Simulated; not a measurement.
# Calculations on BNH6O2

### Relaxation

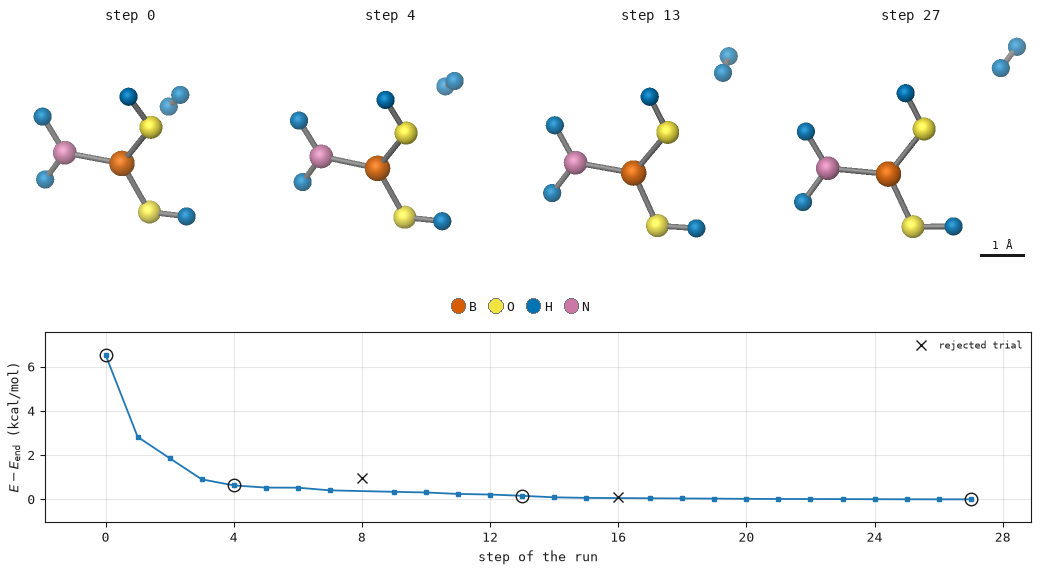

Frames of a relaxation of BNH₆O₂, marked on the history of the run. The picture is a ball-and-stick view, seen face on.

The run was meant to prepare an end point of a later path (reaction) calculation, from a guessed geometry; whether the relaxed structure still is that end point isn't judged here.

These are results of an electronic-structure code, RHF/def2-SVP, not measurements. (no spin polarisation; force threshold 0.03 eV/Å; at most 50 steps)

**Describe the path.**

The energy falls by 6.53 kcal/mol in 25 accepted moves (27 points after the start). The largest force component goes from 1.2 to 0.021 eV/Å. The line search rejected the trial steps at points 8, 16 of the run, counted from 0. The forces were under the threshold at step 14 (counted from 0), but the run went on from there. The atom that moves furthest after the best rigid fit is an H atom (2.10 Å). By element the largest moves are H 2.10 Å, N 0.62 Å, O 0.56 Å, B 0.40 Å. Some distances before and after: H–H 0.710 → 0.748 Å, B–O 1.388 → 1.370 Å. From step 0 to 4: an H atom moves most (0.77 Å), energy −5.90 kcal/mol. From step 4 to 13: an H atom moves most (0.83 Å), energy −0.47 kcal/mol. From step 13 to 27: an H atom moves most (0.66 Å), energy −0.16 kcal/mol.

Limits of the set-up: the start holds two separate molecules, 2.2 Å apart at their closest, whose relative position is a soft coordinate and is computed without a dispersion correction; Hartree-Fock leaves out electron correlation.

### Relaxation

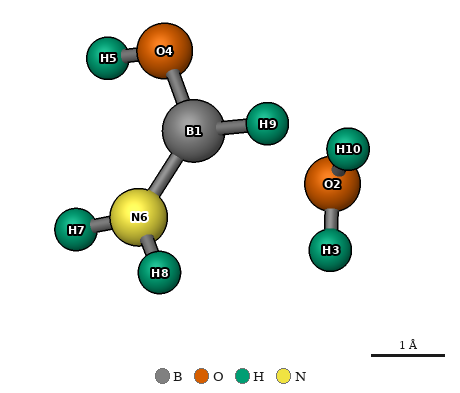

BNH$_{6}$O$_{2}$, before the relaxation. A ball-and-stick model, seen from a free direction.

The run was meant to prepare an end point of a later path (reaction) calculation, from a guessed geometry; whether the relaxed structure still is that end point isn't judged here.

The calculation used an electronic-structure code, RHF/def2-SVP.

Input
```yaml
crystal:
  periodic: [false, false, false]
  atoms:
    - { symbol: B, position_ang: [0.054576, 0.444559, -0.428662] }
    - { symbol: O, position_ang: [-0.105002, 0.027375, 2.156505] }
    - { symbol: H, position_ang: [-1.046442, 0.120657, 2.184934] }
    - { symbol: O, position_ang: [1.218009, -0.225237, -0.624795] }
    - { symbol: H, position_ang: [1.140192, -1.093784, -0.985024] }
    - { symbol: "N", position_ang: [-1.205864, -0.006515, -0.872789] }
    - { symbol: H, position_ang: [-1.366922, -0.892449, -1.305865] }
    - { symbol: H, position_ang: [-2.030298, 0.548171, -0.78206] }
    - { symbol: H, position_ang: [0.135084, 1.529957, 0.067634] }
    - { symbol: H, position_ang: [0.215467, 0.876168, 1.815821] }
basis:
  gaussian: { orbitals: def2-SVP }
hamiltonian:
  xc: hf
relax:
  f_tol: 0.03
  max_steps: 50
```

Run as
```bash
dft run input.yaml --threads 1 --pin off --max-ram 2048MiB --backend cpu --events-out ev --progress --plain --runs-dir out
```

### Predict the outcome.

The atom that moves furthest after the best rigid fit is H3 (1.41 Å). By element the largest moves are H 1.41 Å, O 0.58 Å, N 0.54 Å, B 0.39 Å. Near-neighbour distances that change, for instance: O2–H10 0.969 → 0.948 Å, B1–O4 1.357 → 1.368 Å, B1–N6 1.410 → 1.402 Å. After 24 accepted moves (30 points after the start) the energy has fallen by 28.4 kJ/mol. Largest force component: 1.2 eV/Å at the start, 0.025 eV/Å at the end. The line search rejected the trial steps at points 3, 7, 11, 18, 22, 24 of the run, counted from 0. Cost: 46 s on 1 thread of Arm Neoverse V1, on a shared host, peak memory 0.14 GiB.

Step by step:

| step | E − E(0), kJ/mol | largest force component, eV/Å | note |
| --- | --- | --- | --- |
| 0 | 0.00 | 1.2447 |  |
| 1 | -13.70 | 0.8225 |  |
| 2 | -17.06 | 0.5713 |  |
| 3 | -12.23 | 1.1563 | rejected |
| 4 | -18.70 | 0.2346 |  |
| 5 | -19.11 | 0.1321 |  |
| 6 | -19.64 | 0.3022 |  |
| 7 | -19.44 | 0.3580 | rejected |
| 8 | -20.28 | 0.2194 |  |
| 9 | -20.99 | 0.0777 |  |
| 10 | -21.72 | 0.4891 |  |
| 11 | -21.04 | 1.2577 | rejected |
| 12 | -22.84 | 0.3663 |  |
| 13 | -23.69 | 0.3497 |  |
| 14 | -24.29 | 0.5693 |  |
| 15 | -24.70 | 0.4694 |  |
| 16 | -26.24 | 0.1149 |  |
| 17 | -26.78 | 0.0662 |  |
| 18 | -23.54 | 1.9550 | rejected |
| 19 | -27.28 | 0.0979 |  |
| 21 | -27.78 | 0.1028 |  |
| 22 | -26.14 | 0.4893 | rejected |
| 23 | -28.02 | 0.0666 |  |
| 24 | -27.97 | 0.3238 | rejected |
| 25 | -28.20 | 0.0763 |  |
| 26 | -28.26 | 0.0594 |  |
| 27 | -28.29 | 0.1126 |  |
| 28 | -28.32 | 0.1106 |  |
| 29 | -28.34 | 0.0664 |  |
| 30 | -28.36 | 0.0247 |  |

Final geometry:

```xyz
10

B    -0.2648    0.5870   -0.5905
O    -0.0514   -0.1416    2.6739
H    -0.0593    0.7597    2.9583
O     0.8600   -0.0779   -0.1867
H     0.9454   -0.9618   -0.5081
N    -1.2466    0.0117   -1.4091
H    -1.2341   -0.9325   -1.7359
H    -2.0685    0.5132   -1.6720
H    -0.3892    1.7210   -0.2197
H     0.5171   -0.1499    1.9153
```

The end point in the same view:

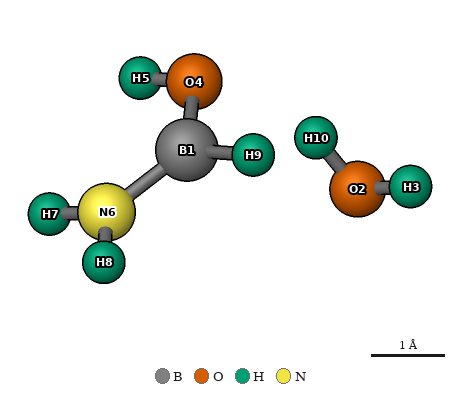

Limits of the set-up: Hartree-Fock leaves out electron correlation.

### Path

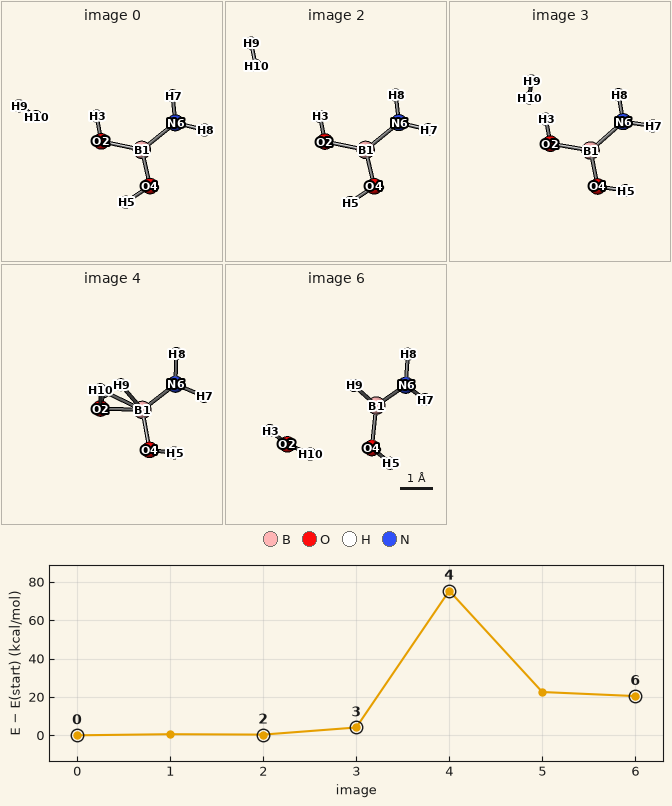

NEB run on BNH6O2, made up at the start of BNH₄O₂ and H2. Images are numbered from 0 (start) to 6 (end). Style: ball-and-stick. Shown from a free direction.

Theory: RHF/def2-SVP. Settings: 5 movable images; climbing image; force threshold 0.05 eV/Å; iteration limit 60; starting path through a guess of the saddle point.

What happens along the path, and what is the barrier?

Answer. Breaking: B1–O2 (1.37 → 1.56 at the top → 3.35 Å), H9–H10 (0.75 → 1.05 at the top → 2.98 Å). Forming: B1–H9 (4.53 → 1.48 at the top → 1.20 Å), O2–H10 (2.81 → 1.19 at the top → 0.95 Å). The highest point, image 4, lies 75.4 kcal/mol above the start and 54.9 kcal/mol above the end; the end is at +20.5 kcal/mol relative to the start. The band converged in 39 iterations, with a climbing image at the top. At the top, the vibrational analysis gives one imaginary mode (1909i cm⁻¹), as a transition state must have.

Limits of the set-up: the start holds two separate molecules, 2.8 Å apart at their closest, whose relative position is a soft coordinate and is computed without a dispersion correction; Hartree-Fock leaves out electron correlation.

Cost: 3.9 min on 1 thread of Arm Neoverse V1, on a shared host, peak memory 0.15 GiB.
